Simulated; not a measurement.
## The 3-layer blue phosphorene (AB) between two gates

How do the bands of the 3-layer blue phosphorene (AB) follow a displacement field between two gates?

Calculated with an electronic-structure code; plane-wave DFT, PBE-D3(BJ), built-in PAW.

### Step 1. Starting point

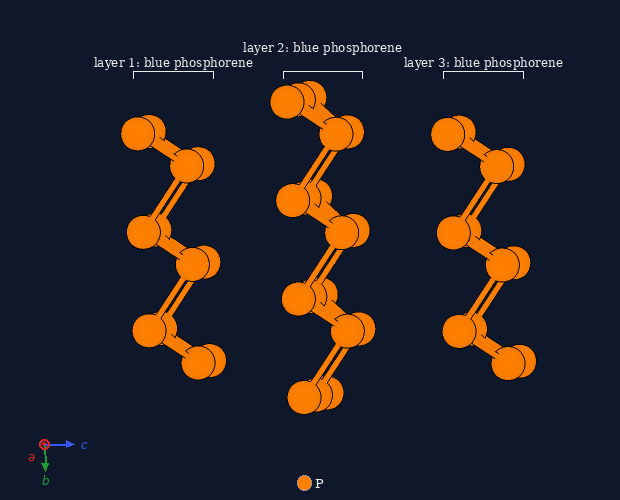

Start, viewed from the side, with the c axis across the page; phosphorus orange. 2×3×1 cells are drawn. Bonds to atoms that aren't drawn are left out. Some periodic images of atoms are drawn too.

The cell holds 6 atoms: 6 P. Its edges and angles: a = 3.280 Å, b = 3.280 Å, c = 51.220 Å, α = 90.0°, β = 90.0°, γ = 120.0°. Regions: layer 1: blue phosphorene, 2 atoms (2 P); layer 2: blue phosphorene, 2 atoms (2 P); layer 3: blue phosphorene, 2 atoms (2 P). Vacuum lies along c.

### Step 2. Relaxation

The starting cell is a guess, so the in-plane lattice and the atoms are relaxed first, with the slab cut off from its images along the normal.

Input file input.yaml:

```yaml
crystal:
  lattice:
    - [3.28, 0.0, 0.0]
    - [-1.64, 2.8405633244, 0.0]
    - [0.0, 0.0, 51.2200000002]
  atoms:
    - { symbol: P, position: [0.6666666667, 0.3333333333, 0.4012104647] }
    - { symbol: P, position: [0.3333333333, 0.6666666667, 0.4254197579] }
    - { symbol: P, position: [0.0, 0.0, 0.4878953534] }
    - { symbol: P, position: [0.6666666667, 0.3333333333, 0.5121046466] }
    - { symbol: P, position: [0.6666666667, 0.3333333333, 0.5745802421] }
    - { symbol: P, position: [0.3333333333, 0.6666666667, 0.5987895353] }
  periodic: [true, true, false]
kpoints:
  mp_grid: { grid: [12, 12, 1] }
hamiltonian:
  xc: pbe
  dispersion: d3bj
scf:
  occupations: { method: fermi_dirac, width: 0.05 }
  convergence: { dr2_threshold: 1.0e-09 }
relax:
  f_tol: 0.004
  max_steps: 90
  cell: {}
output:
  write_potential: true
  write_density: true
  volumetric_format: npy
```

The run is started by

```bash
> dft run input.yaml --threads 4 --pin off --max-ram 6144MiB --backend cpu --events-out ev --progress --plain --runs-dir out
```

Numbers of over 12 decimals in the logs are rounded to 6 here.

Log:

```text
Warning: relax.cell: scf.convergence.dr2_threshold = 1e-9 eV is looser than the 1.48216071421e-10 eV advised for a relaxation that steers and ends on the stress (1e-10 eV for each atom of the cell: 6, times the square of relax.cell.stress_2d_tol = 0.05 N/m over 20.1 Å (the atoms' height at the walk's start and 5 Å past either face), 2.485e-2 GPa, over a crystal's default 0.05). What an SCF threshold leaves in a stress goes as its square root, and in the free energy as the threshold itself, and one threshold admits the most on a small cell: [figures from the program's tests cut] Set scf.convergence.dr2_threshold to 1.48216071421e-10 eV or tighter. [rest of the remark cut]
Engine: dft, aarch64-unknown-linux-gnu
Pseudopotentials: kind: paw
Pseudopotential: P, paw, valence charge 5, recommended cutoff 420 eV (normal), P.paw
Functional definition: PBE
  parameter kappa = 0.804
  parameter beta = 0.066725
  exchange = pbe_x(kappa = kappa, mu = beta*pi^2/3)
  correlation = pbe_c(beta = beta)
Crystal: 6 atoms, lattice volume = 477.219 Å³
Basis set: ecut = 420 eV, 9507 PW (Γ), exchange–correlation on 48×48×720 points (8 copies of the dense FFT grid, shifted against one another)
Bands: 21, of which v1, the nominal top of the filled ones, is band 15 counted from 1 (14 counted from 0)
Symmetry: 6 space group operations
Space group: P3m1 (ITA 156), of the structure as read, at distance tolerance 7.8e-5 Å
k-points: 19 of 144 (time reversal used)
Non-local potential: P, projectors of the file, l = 0: 2, l = 1: 2, l = 2: 2
PAW form: soft (Blöchl's): semilocal exchange-correlation on the pseudo side does not see the compensation charge
PAW one-centre angular grid: P, 110 points (default); XC on 64 Gauss nodes
Initial density: superposition of atomic densities (neutral atoms: chi_scale 0, normalization atom), corrected by the library's trained network
Initial wavefunctions: pseudopotential atomic-orbital guess
Functional: x = pbe(κ = 0.804, μ = 0.219515), c = pbe(β = 0.066725)
SCF iter   1: F=—  HF=-4535.399099 eV  |F-HF|=—  |Δ(HF+E_count)|=         —  Δρ=1.28e-3  dr2=3.57e-2  ethr=1.77e-3  ⟨swp⟩=13.4  Hψ=3813  notcnv=0
preconditioner: auto → LDOS  [insulator: Δε(μ)=0.404 eV  Ē_g=8.744 eV  σ=0.050 eV  W_gap=0.96  n_scr=28 (ndim 8)  ℏωp=9.3 eV  f_vac=0.717  D(μ)=0.12/eV (n_scr^D=2)  ε∞_Penn≈2.1  β→1.0]
SCF iter   2: F=—  HF=-4535.407402 eV  |F-HF|=—  |Δ(HF+E_count)|=   8.30e-3  Δρ=1.39e-3  dr2=8.81e-2  ethr=1.19e-4  ⟨swp⟩=4.6  Hψ=1183  notcnv=0  defer=9
SCF iter   3: F=—  HF=-4535.398113 eV  |F-HF|=—  |Δ(HF+E_count)|=   9.29e-3  Δρ=7.49e-4  dr2=1.88e-2  ethr=1.19e-4  ⟨swp⟩=3.8  Hψ=869  notcnv=0  defer=9
SCF iter   4: F=—  HF=-4535.395696 eV  |F-HF|=—  |Δ(HF+E_count)|=   2.42e-3  Δρ=1.64e-4  dr2=1.06e-3  ethr=6.27e-5  ⟨swp⟩=2.3  Hψ=569  notcnv=0  defer=9
SCF iter   5: F=—  HF=-4535.395604 eV  |F-HF|=—  |Δ(HF+E_count)|=   9.20e-5  Δρ=5.87e-5  dr2=1.50e-4  ethr=3.54e-6  ⟨swp⟩=2.9  Hψ=749  notcnv=0  defer=9
SCF iter   6: F=—  HF=-4535.395591 eV  |F-HF|=—  |Δ(HF+E_count)|=   1.29e-5  Δρ=1.64e-5  dr2=1.41e-5  ethr=5.01e-7  ⟨swp⟩=2.7  Hψ=630  notcnv=0  defer=9
SCF iter   7: F=—  HF=-4535.395589 eV  |F-HF|=—  |Δ(HF+E_count)|=   2.23e-6  Δρ=7.55e-6  dr2=1.90e-6  ethr=4.70e-8  ⟨swp⟩=2.7  Hψ=686  notcnv=0  defer=9
SCF iter   8: F=—  HF=-4535.395541 eV  |F-HF|=—  |Δ(HF+E_count)|=   4.78e-5  Δρ=3.45e-6  dr2=1.22e-6  ethr=6.34e-9  ⟨swp⟩=2.9  Hψ=716  notcnv=0  defer=7
SCF iter   9: F=—  HF=-4535.395541 eV  |F-HF|=—  |Δ(HF+E_count)|=   9.79e-8  Δρ=1.18e-6  dr2=9.49e-8  ethr=4.07e-9  ⟨swp⟩=2.1  Hψ=450  notcnv=0  defer=7
SCF iter  10: F=—  HF=-4535.395541 eV  |F-HF|=—  |Δ(HF+E_count)|=   3.13e-9  Δρ=6.55e-7  dr2=5.97e-9  ethr=3.16e-10  ⟨swp⟩=2.8  Hψ=675  notcnv=0  defer=7
SCF iter  11: F=-4535.395541 eV  HF=-4535.395541 eV  |F-HF|=3.91e-11  |Δ(HF+E_count)|=   2.65e-9  Δρ=1.88e-7  dr2=7.23e-10  ethr=3.33e-12  ⟨swp⟩=9.9  Hψ=3640  notcnv=0
SCF 1 converged in 11 iterations: F = -4535.395541 eV  dr2 = 7.23e-10
  greatest PAW one-centre occupation: 0.821 electrons in one spin orbital (limit 2), on the P atom at site 4 (counted from 0), in its partial waves of l = 0
relax step   1: F+E_penalty+E_count = -4535.39554133 eV  Δ(F+E_penalty+E_count) = +0.000e0 eV  max|allowed force component| = 3.995e-1 eV/Å  Δτ_max = 0.0000 Å  P = -1.787 N/m  Ω = 477.219 Å³  fix = [c, alpha, beta]  reactions: c -0.000 N/m  (11 SCF iters, accepted)
Crystal: 6 atoms, lattice volume = 473.618 Å³
Basis set: ecut = 420 eV, 9447 PW (Γ), exchange–correlation on 48×48×720 points (8 copies of the dense FFT grid, shifted against one another)
Initial density: handed on by an earlier stage of this run
Initial wavefunctions: those handed on with the density
iter 1 solved again at ethr=3.30e-4 eV; its pass at ethr=3.10e-3 eV (dr2=9.90e-2 eV) is discarded
SCF iter   1: F=—  HF=-4535.488447 eV  |F-HF|=—  |Δ(HF+E_count)|=         —  Δρ=6.23e-3  dr2=1.00e-1  ethr=3.30e-4  ⟨swp⟩=2.4  Hψ=4294  notcnv=0  defer=1
preconditioner: auto → Resta (q_TF=auto, 1.723 Å⁻¹)  ε∞=2.1  [insulator: Δε(μ)=0.580 eV  Ē_g=8.792 eV  σ=0.050 eV  W_gap=0.99  n_scr=28 (ndim 8)  ℏωp=9.3 eV  f_vac=0.710  D(μ)=0.02/eV (n_scr^D=0)  ε∞_Penn≈2.1  vacuum switching on, ρ_ref=5.6e-3 e/Å³]
SCF iter   2: F=—  HF=-4535.485432 eV  |F-HF|=—  |Δ(HF+E_count)|=   3.02e-3  Δρ=3.17e-3  dr2=3.17e-2  ethr=3.30e-4  ⟨swp⟩=2.7  Hψ=624  notcnv=0
SCF iter   3: F=—  HF=-4535.491322 eV  |F-HF|=—  |Δ(HF+E_count)|=   5.89e-3  Δρ=1.50e-3  dr2=5.16e-2  ethr=1.06e-4  ⟨swp⟩=4.2  Hψ=909  notcnv=0  defer=2
SCF iter   4: F=—  HF=-4535.486363 eV  |F-HF|=—  |Δ(HF+E_count)|=   4.96e-3  Δρ=2.86e-4  dr2=2.53e-3  ethr=1.06e-4  ⟨swp⟩=2.7  Hψ=680  notcnv=0  defer=4
SCF iter   5: F=—  HF=-4535.486165 eV  |F-HF|=—  |Δ(HF+E_count)|=   1.98e-4  Δρ=1.86e-4  dr2=3.62e-4  ethr=8.43e-6  ⟨swp⟩=2.8  Hψ=798  notcnv=0  defer=3
SCF iter   6: F=—  HF=-4535.486193 eV  |F-HF|=—  |Δ(HF+E_count)|=   2.80e-5  Δρ=7.08e-5  dr2=9.03e-5  ethr=1.21e-6  ⟨swp⟩=2.8  Hψ=787  notcnv=0  defer=1
SCF iter   7: F=—  HF=-4535.486184 eV  |F-HF|=—  |Δ(HF+E_count)|=   8.42e-6  Δρ=3.84e-5  dr2=2.34e-5  ethr=3.01e-7  ⟨swp⟩=2.4  Hψ=596  notcnv=0  defer=1
SCF iter   8: F=—  HF=-4535.486182 eV  |F-HF|=—  |Δ(HF+E_count)|=   2.65e-6  Δρ=1.20e-5  dr2=1.25e-6  ethr=7.78e-8  ⟨swp⟩=2.7  Hψ=694  notcnv=0  defer=1
SCF iter   9: F=—  HF=-4535.486137 eV  |F-HF|=—  |Δ(HF+E_count)|=   4.50e-5  Δρ=2.98e-6  dr2=4.97e-8  ethr=4.15e-9  ⟨swp⟩=2.9  Hψ=804  notcnv=0  defer=1
SCF iter  10: F=—  HF=-4535.486137 eV  |F-HF|=—  |Δ(HF+E_count)|=   1.08e-7  Δρ=7.29e-7  dr2=3.77e-9  ethr=1.66e-10  ⟨swp⟩=3.2  Hψ=868  notcnv=0  defer=1
[...]
SCF iter   5: F=—  HF=-4535.498768 eV  |F-HF|=—  |Δ(HF+E_count)|=   6.08e-5  Δρ=1.22e-4  dr2=7.16e-4  ethr=1.04e-6  ⟨swp⟩=3.3  Hψ=852  notcnv=0  defer=2
SCF iter   6: F=—  HF=-4535.498695 eV  |F-HF|=—  |Δ(HF+E_count)|=   7.24e-5  Δρ=2.16e-5  dr2=1.10e-5  ethr=1.04e-6  ⟨swp⟩=2.2  Hψ=585  notcnv=0
SCF iter   7: F=—  HF=-4535.498693 eV  |F-HF|=—  |Δ(HF+E_count)|=   2.51e-6  Δρ=1.58e-5  dr2=8.10e-6  ethr=3.66e-8  ⟨swp⟩=2.9  Hψ=795  notcnv=0
SCF iter   8: F=—  HF=-4535.498691 eV  |F-HF|=—  |Δ(HF+E_count)|=   1.45e-6  Δρ=6.24e-6  dr2=1.88e-7  ethr=2.70e-8  ⟨swp⟩=2.5  Hψ=560  notcnv=0
SCF iter   9: F=—  HF=-4535.498643 eV  |F-HF|=—  |Δ(HF+E_count)|=   4.83e-5  Δρ=1.98e-6  dr2=4.45e-8  ethr=6.28e-10  ⟨swp⟩=3.1  Hψ=890  notcnv=0
SCF iter  10: F=—  HF=-4535.498643 eV  |F-HF|=—  |Δ(HF+E_count)|=  6.96e-10  Δρ=4.17e-7  dr2=1.64e-9  ethr=1.48e-10  ⟨swp⟩=3.0  Hψ=837  notcnv=0
SCF iter  11: F=-4535.498643 eV  HF=-4535.498643 eV  |F-HF|=3.37e-11  |Δ(HF+E_count)|=   1.30e-9  Δρ=6.95e-8  dr2=3.45e-11  ethr=3.33e-12  ⟨swp⟩=11.4  Hψ=3174  notcnv=0
SCF 3 converged in 11 iterations: F = -4535.498643 eV  dr2 = 3.45e-11
relax step   3: F+E_penalty+E_count = -4535.49864299 eV  Δ(F+E_penalty+E_count) = -1.251e-2 eV  max|allowed force component| = 1.490e-1 eV/Å  Δτ_max = 0.1428 Å  P = +0.265 N/m  Ω = 469.859 Å³  energy of the carried Pulay correction = +2.408e-4 eV  fix = [c, alpha, beta]  reactions: c +0.000 N/m  (11 SCF iters, accepted)
[...]
relax step   4: F+E_penalty+E_count = -4535.50640239 eV  Δ(F+E_penalty+E_count) = -7.759e-3 eV  max|allowed force component| = 1.146e-1 eV/Å  Δτ_max = 0.1958 Å  P = -0.357 N/m  Ω = 471.435 Å³  energy of the carried Pulay correction = +1.889e-4 eV  fix = [c, alpha, beta]  reactions: c -0.000 N/m  (11 SCF iters, accepted)
[...]
relax step   5: F+E_penalty+E_count = -4535.50786668 eV  Δ(F+E_penalty+E_count) = -1.464e-3 eV  max|allowed force component| = 1.006e-2 eV/Å  Δτ_max = 0.0225 Å  P = +0.052 N/m  Ω = 469.283 Å³  energy of the carried Pulay correction = +2.597e-4 eV  fix = [c, alpha, beta]  reactions: c +0.000 N/m  (10 SCF iters, accepted)
[...]
relax step   6: F+E_penalty+E_count = -4535.50789213 eV  Δ(F+E_penalty+E_count) = -2.546e-5 eV  max|allowed force component| = 1.985e-3 eV/Å  Δτ_max = 0.0068 Å  P = +0.007 N/m  Ω = 469.509 Å³  energy of the carried Pulay correction = +2.523e-4 eV  fix = [c, alpha, beta]  reactions: c +0.000 N/m  (9 SCF iters, accepted)
Initial wavefunctions: pseudopotential atomic-orbital guess (no wavefunctions were taken with the density)
iter 1 solved again at ethr=1.72e-7 eV; its pass at ethr=3.10e-3 eV (dr2=5.16e-5 eV) is discarded
SCF iter   1: F=—  HF=-4535.507728 eV  |F-HF|=—  |Δ(HF+E_count)|=         —  Δρ=5.83e-6  dr2=1.53e-8  ethr=1.72e-7  ⟨swp⟩=5.8  Hψ=5838  notcnv=0
eigensolver tolerance schedule: the retry pair's looser diagonalisation over-reported the residual by 3381.58 of it (diagonalisation noise at 0.23 of the residual, at the tolerance the schedule requests for it); recorded, not acted on — ethr = c·dr2/N_el stays at c = 1.0e-1
SCF iter   2: F=—  HF=-4535.507681 eV  |F-HF|=—  |Δ(HF+E_count)|=   4.61e-5  Δρ=2.95e-6  dr2=3.80e-9  ethr=5.09e-11  ⟨swp⟩=5.1  Hψ=1394  notcnv=0
SCF iter   3: F=—  HF=-4535.507682 eV  |F-HF|=—  |Δ(HF+E_count)|=   4.32e-8  Δρ=4.52e-7  dr2=3.34e-9  ethr=3.33e-12  ⟨swp⟩=15.7  Hψ=3799  notcnv=0
SCF iter   4: F=-4535.507682 eV  HF=-4535.507682 eV  |F-HF|=5.13e-10  |Δ(HF+E_count)|=  1.45e-10  Δρ=1.90e-7  dr2=6.32e-10  ethr=3.33e-12  ⟨swp⟩=8.4  Hψ=2824  notcnv=0
SCF 7 converged in 4 iterations: F = -4535.507682 eV  dr2 = 6.32e-10
relax step   7: F+E_penalty+E_count = -4535.50768152 eV  Δ(F+E_penalty+E_count) = +2.106e-4 eV  max|allowed force component| = 1.940e-3 eV/Å  Δτ_max = 0.0000 Å  P = -0.000 N/m  Ω = 469.509 Å³  fix = [c, alpha, beta]  reactions: c -0.000 N/m  stress off target by 4.80e-4 N/m on what of the cell is left free  SCF on the basis re-selected at this cell (its energy is not comparable with the rows above)  (4 SCF iters)
basis re-selected at this cell: Δ(F+E_penalty+E_count) = +2.106e-4 eV, ΔP = -0.008 N/m vs the last step (what re-selecting the basis moved, of the pressure what is left beyond the Pulay correction that the steps carried, after the strain that the cell walked since its last selection, with what the two solves' SCF thresholds leave and, on support functions, any second-order correction that the steps lacked; it is no m [...]
WARN: The output density's exchange-correlation potential varies sharply where the density is thin. Do not read a vacuum level from v_tot or v_xc, or from such a field of the output density. On a cell that repeats whose density bears no net charge and no dipole along the vacuum's axis use v_es (v_loc + v_h of the components); under efield.dipole_correction with no amplitude use v_es + v_field, which holds any externa [...]
SCF converged after 4 iterations
Free energy (F): -4535.507682 eV
Harris-Foulkes:  -4535.507682 eV  (|F-HF|=5.13e-10)
Internal energy: -4535.507673 eV  (E = F + TS)
E sigma→0 (E₀):  -4535.507677 eV
Entropy (-TS):   -0.000009 eV (-0.001 meV/atom)
Fermi energy:    -4.956558 eV
--- Per-component energies (eV) ---
  E_band       = -342.719786
  E_kinetic    = 418.468668
  E_local      = -73057.008570  (includes V_loc(G=0)·N_el)
  E_nonlocal   = 204.238276
  E_hartree    = 36249.117696
  E_xc         = -366.607696
  E_vxc        = -361.374280  (∫ρ·V_xc dr)
  E_paw        = -3416.091791  (= ΣΔE_a)
  E_vpaw       = -45.277312  (= ΣTr[D̂ρ^β])
  E_aug_tail   = 0.000020  (compensation charges beyond the density's cutoff)
  E_ewald      = 35434.018536
  E_disp       = -1.642811  (pairwise vdW)
  E_smearing   = -0.000009  (= −TS)
  E_closure    = 0.000000  (closes the sum)
  Σ components = -4535.507682   (vs F -4535.507682, Δ=0.00e0)
--- Forces (eV/Å), atoms counted from 1 ---
  atom   1  P      0.00000000    -0.00000000    -0.00101828
  atom   2  P      0.00000000     0.00000000     0.00154933
  atom   3  P      0.00000000    -0.00000000    -0.00006254
  atom   4  P      0.00000000     0.00000000    -0.00193979
  atom   5  P      0.00000000    -0.00000000     0.00182289
  atom   6  P      0.00000000     0.00000000    -0.00034862
  max |Σ_I F_I| component: 3.00e-6 eV/Å
--- 2D stress c σ (N/m, compression-positive) ---
       -0.000480      -0.000000      -0.000000
        0.000000      -0.000480      -0.000000
       -0.000000      -0.000000      -0.000000
  P = ½ c Tr σ = -0.0005 N/m
--- Band table (eV; the first three rows and the last of 19) ---
  k-point 0: bands = [... 11 lower, -6.2330, -6.2144, -6.2144, -5.6018, -2.2558, -2.2558, -2.2285, -2.1890, ... 2 higher]
  k-point 1: bands = [... 11 lower, -6.5069, -6.4827, -6.4707, -5.5566, -2.5597, -2.4950, -2.4575, -1.9342, ... 2 higher]
  k-point 2: bands = [... 11 lower, -7.0303, -7.0211, -6.3764, -5.4935, -3.2387, -3.1764, -3.1393, -1.3089, ... 2 higher]
  k-point 18: bands = [... 11 lower, -8.0091, -7.9437, -7.9254, -7.6654, -4.1092, -4.0969, -4.0392, -1.4295, ... 2 higher]
  the weakly bound empty levels are not read free of the cell's end (no_gap_told)
--- Relaxed structure (6 steps of the walk, 6 accepted, 1 SCFs on fresh bases) ---
  F+E_penalty+E_count = -4535.50768152 eV   max|allowed force component| = 1.940e-3 eV/Å   (the final SCF, on the basis selected at the relaxed cell)
  cell:  # Å, volume = 469.5091 Å³
    - [3.253396, 0, 0]
    - [-1.626698, 2.817524, 0]
    - [0, 0, 51.2200000002]
  atoms:
    - { symbol: P, position: [0.666667, 0.333333, 0.395297] }
    - { symbol: P, position: [0.333333, 0.666667, 0.419578] }
    - { symbol: P, position: [-3.1628277472022645e-17, -1.8503717076816653e-17, 0.484420] }
    - { symbol: P, position: [0.666667, 0.333333, 0.508701] }
    - { symbol: P, position: [0.666667, 0.333333, 0.583841] }
    - { symbol: P, position: [0.333333, 0.666667, 0.608163] }
```

Elapsed: 40 s, on 4 threads of Arm Neoverse V1, shared host; peak memory 0.77 GiB.

The steps of the relaxation:

```
step  energy less that of the first step (eV)  largest force component (eV/Å)  volume (Å³)
   1                                   0.0000                          0.3995       477.22
   2                                  -0.0906                          0.1550       473.62
   3                                  -0.1031                          0.1490       469.86
   4                                  -0.1109                          0.1146       471.44
   5                                  -0.1123                          0.0101       469.28
   6                                  -0.1124                          0.0020       469.51
  7*                                  -0.1121                          0.0019       469.51
```

Relaxation steps marked * repeat the geometry before them on a plane-wave basis chosen anew for their cell, so energy and pressure can jump there.

Forces are held to the 6 operations that the run works with; a distortion that breaks them can't arise in this run.

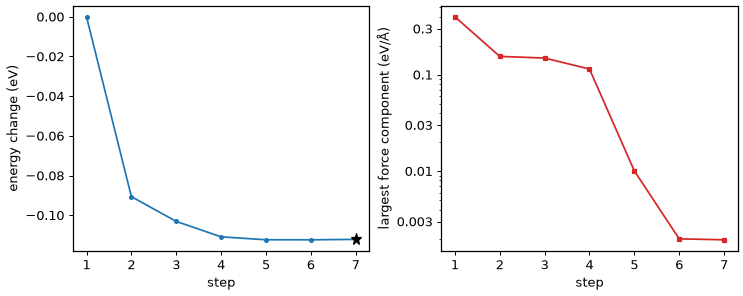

Energy and largest force along the relaxation. Stars mark steps on a basis chosen anew.

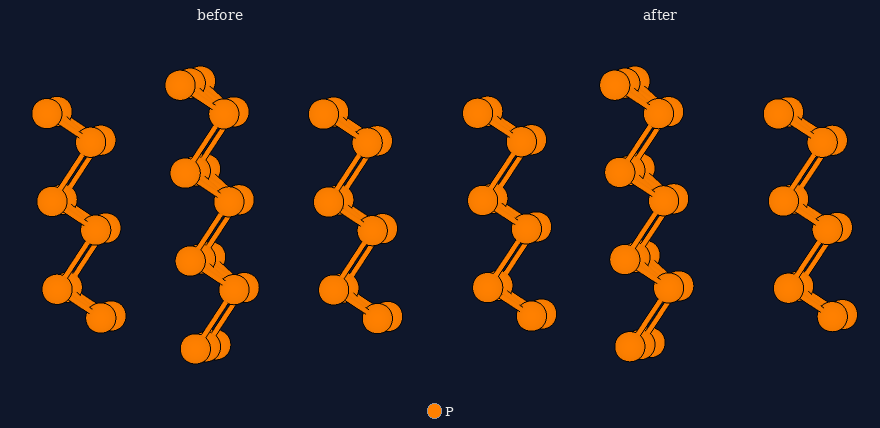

The structure before and after the relaxation, drawn at the same scale. Bonds to atoms that aren't drawn are left out.

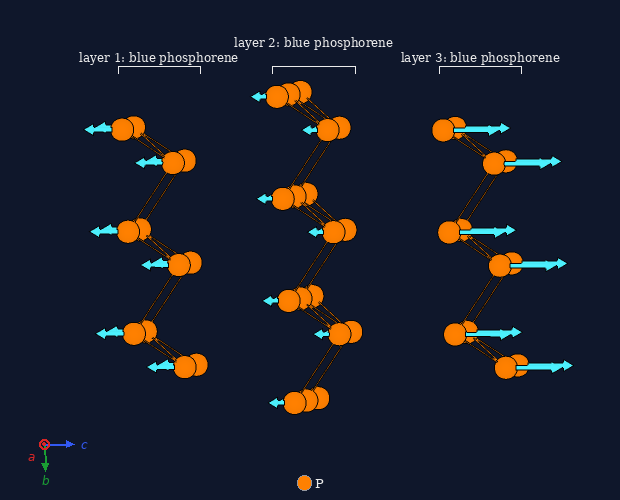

Displacements in the relaxation, exaggerated, measured against the changing cell; the longest in the cell stands for 0.48 Å. Bonds to atoms that aren't drawn are left out. 2×3×1 cells are drawn. Some periodic images of atoms are drawn too.

```
cell as run  before  after  change
      a (Å)   3.280  3.253  -0.8 %
      b (Å)   3.280  3.253  -0.8 %
```

The atoms that moved most (Å, along periodic axes as changes of fractional coordinates times the final cell, across vacuum about the mean position):

```
atom     dx     dy      dz  length
  P6  0.000  0.000   0.480   0.480
  P5  0.000  0.000   0.474   0.474
  P1  0.000  0.000  -0.303   0.303
  P2  0.000  0.000  -0.299   0.299
  P3  0.000  0.000  -0.178   0.178
  P4  0.000  0.000  -0.174   0.174
```

Final coordinates:

```xyz
6
Lattice="3.2534 0.0000 0.0000 -1.6267 2.8175 0.0000 0.0000 0.0000 51.2200" Properties=species:S:1:pos:R:3
P     1.6267    0.9392   20.2471
P     0.0000    1.8783   21.4908
P     0.0000    0.0000   24.8120
P     1.6267    0.9392   26.0556
P     1.6267    0.9392   29.9043
P     0.0000    1.8783   31.1501
```

The lattice constant a goes from 3.280 to 3.253 Å.

(Continued in part 2 of 3.)

[Logs are printed without paths, hosts, clocks, repeated set-up lines and the standing remarks that a program may print on its own settings, such as how far it seeks lower states.]

[Hosts, paths, dates, database ids (printed as entryN), source tags and the programs' standing remarks are cut or masked in the printed files.]

[Maps of the electrostatic potential energy from the program leave out the sawtooth potential of an applied field or a dipole correction, so their vacuum need not be flat; planar profiles and work functions include it.]
